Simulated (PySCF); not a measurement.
**CF$_{3}$O: a changed input and its effect**

System: CF$_{3}$O (trifluoromethoxide anion), charge −1, SMILES [O-]C(F)(F)F.
Method of run 1: GIAO PBE0/pcSseg-1 NMR shielding, non-relativistic, gas phase (PySCF 2.14.0).

The geometry comes from this level: PBE0-D3(BJ)/def2-SVP. Text and figures count atoms from 1; the logs count them from 0 in places.

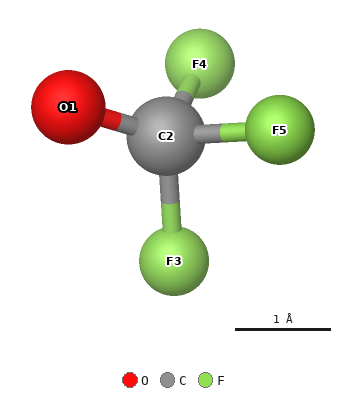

The input geometry (ball-and-stick view, seen at a tilt; atoms are numbered from 1 in the order of the input). Bond lengths as drawn: C–F 1.42 Å and C–O 1.22 Å.

**Input file, run 1**
```
{"job": {"kind": "nmr", "xc": "PBE0", "basis": "pcSseg-1"}, "charge": -1, "multiplicity": 1}
O     -0.256377    -0.656127    -1.173367
C     -0.021491    -0.075961    -0.131416
F      0.054196     1.337090    -0.183269
F     -0.943721    -0.256365     0.928252
F      1.197226    -0.386592     0.517072
```

The first line tells a small driver script what to run in PySCF; the rest is the geometry in Å.

Command:
```bash
OMP_NUM_THREADS=1 python <driver script> task.json out
```

Hardware: 1 CPU thread, shared host.

**Output (run 1)**
```
coarse grid: 5432 points
cycle   1  E = -412.2303923723  dE =  6.527e-01  |g| = 1.161e+00  |ddm| = 1.885e+00
cycle   2  E = -411.8887890902  dE =  3.416e-01  |g| = 1.862e+00  |ddm| = 1.446e+00
cycle   3  E = -412.4419800880  dE = -5.532e-01  |g| = 2.261e-01  |ddm| = 9.744e-01
cycle   4  E = -412.4494182557  dE = -7.438e-03  |g| = 6.447e-02  |ddm| = 1.462e-01
cycle   5  E = -412.4499911961  dE = -5.729e-04  |g| = 1.691e-02  |ddm| = 3.602e-02
cycle   6  E = -412.4500450396  dE = -5.384e-05  |g| = 2.254e-03  |ddm| = 1.106e-02
cycle   7  E = -412.4500459456  dE = -9.061e-07  |g| = 1.584e-04  |ddm| = 1.245e-03
final grid: 57232 points
cycle   8  E = -412.5098827449  dE = -2.879e-05  |g| = 7.998e-03  |ddm| = 1.191e-02
cycle   9  E = -412.5098707385  dE =  1.201e-05  |g| = 1.179e-02  |ddm| = 8.797e-03
cycle  10  E = -412.5098929959  dE = -2.226e-05  |g| = 8.841e-04  |ddm| = 5.587e-03
cycle  11  E = -412.5098931017  dE = -1.058e-07  |g| = 3.794e-04  |ddm| = 6.216e-04
cycle  12  E = -412.5098931232  dE = -2.148e-08  |g| = 1.840e-05  |ddm| = 1.892e-04
cycle  13  E = -412.5098931233  dE = -5.195e-11  |g| = 4.439e-06  |ddm| = 1.293e-05
converged SCF energy = -412.5098931233

GIAO shielding tensors (ppm)
atom      isotropic    diamagn.    paramagn.     s11        s22        s33       span
  0 O      173.219     401.762    -228.543    167.117    176.017    176.521      9.405
  1 C       58.024     235.304    -177.281     14.087     14.275    145.709    131.623
  2 F      223.565     478.124    -254.560    113.795    163.967    392.932    279.137
  3 F      223.471     478.139    -254.668    113.671    163.725    393.016    279.344
  4 F      223.737     478.080    -254.342    114.189    164.380    392.643    278.454
```

For run 2 the input was changed thus:
```diff
-"xc": "PBE0"
-"basis": "pcSseg-1"
+"xc": "KT3"
+"basis": "pcSseg-2"
+"pop": false
```

What does this change do to the results?

The total energies belong to different models, so their difference says nothing on which is more stable or more accurate. The HOMO goes from −2.17 to −0.94 eV. The LUMO goes from 11.00 to 7.09 eV. Of all shieldings, the largest change is that of F3, F4 and F5, by −15.1 ppm. The functional changes from PBE0 to KT3. The SCF takes 15 iterations against 13. The basis functions go from 85 to 180.

**Output (run 2)**
```
coarse grid: 5432 points
cycle   1  E = -417.8523784602  dE =  7.732e-01  |g| = 1.443e+00  |ddm| = 1.498e+00
cycle   2  E = -416.8337132591  dE =  1.019e+00  |g| = 2.781e+00  |ddm| = 2.306e+00
cycle   3  E = -418.1425079573  dE = -1.309e+00  |g| = 4.663e-01  |ddm| = 1.876e+00
cycle   4  E = -418.1781870799  dE = -3.568e-02  |g| = 1.543e-01  |ddm| = 2.995e-01
cycle   5  E = -418.1814360291  dE = -3.249e-03  |g| = 4.769e-02  |ddm| = 8.041e-02
cycle   6  E = -418.1818919019  dE = -4.559e-04  |g| = 7.901e-03  |ddm| = 3.723e-02
cycle   7  E = -418.1819044354  dE = -1.253e-05  |g| = 7.809e-04  |ddm| = 5.703e-03
cycle   8  E = -418.1819045207  dE = -8.532e-08  |g| = 2.706e-04  |ddm| = 4.767e-04
final grid: 57232 points
cycle   9  E = -418.1841304450  dE = -4.037e-04  |g| = 2.993e-02  |ddm| = 6.554e-02
cycle  10  E = -418.1837524448  dE =  3.780e-04  |g| = 5.647e-02  |ddm| = 3.376e-02
cycle  11  E = -418.1842412699  dE = -4.888e-04  |g| = 7.447e-03  |ddm| = 2.672e-02
cycle  12  E = -418.1842511380  dE = -9.868e-06  |g| = 1.672e-03  |ddm| = 4.404e-03
cycle  13  E = -418.1842515533  dE = -4.154e-07  |g| = 4.032e-04  |ddm| = 8.018e-04
cycle  14  E = -418.1842515868  dE = -3.351e-08  |g| = 7.478e-05  |ddm| = 3.224e-04
cycle  15  E = -418.1842515878  dE = -9.195e-10  |g| = 1.938e-05  |ddm| = 4.331e-05
converged SCF energy = -418.1842515878

GIAO shielding tensors (ppm)
atom      isotropic    diamagn.    paramagn.     s11        s22        s33       span
  0 O      173.310     399.448    -226.138    170.118    170.564    179.247      9.130
  1 C       54.255     238.653    -184.397     11.663     11.823    139.281    127.618
  2 F      208.494     477.827    -269.333     99.325    139.826    386.331    287.006
  3 F      208.399     477.842    -269.443     99.195    139.584    386.418    287.222
  4 F      208.685     477.786    -269.101     99.769    140.258    386.028    286.259
```

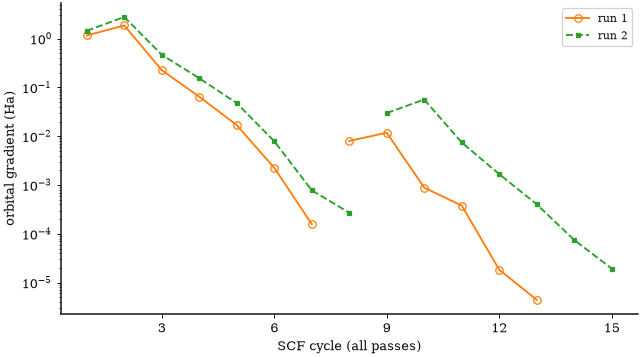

Convergence of the two runs: orbital gradient against the SCF cycle. A break in a curve parts two SCF passes (coarse and final grid). Run 1 takes 13 cycles in all, and run 2 takes 15.

**The two runs side by side**

| quantity | run 1 | run 2 |
| --- | --- | --- |
| outcome | converged | converged |
| total energy (hartree) | −412.509893 | −418.184252 |
| HOMO (eV) | −2.17 | −0.94 |
| LUMO (eV) | 11.00 | 7.09 |
| shielding of O1 (ppm) | 173.2 | 173.3 |
| shielding of C2 (ppm) | 58.0 | 54.3 |
| shielding of F3 (ppm) | 223.6 | 208.5 |
| shielding of F4 (ppm) | 223.5 | 208.4 |
| shielding of F5 (ppm) | 223.7 | 208.7 |
| SCF iterations | 13 | 15 |
| basis functions | 85 | 180 |
| wall time (shared host) | 5.5 s | 18 s |

Hardware used for the timed runs behind this: one thread of Intel Xeon Platinum 8259CL. The machines were shared with other jobs.
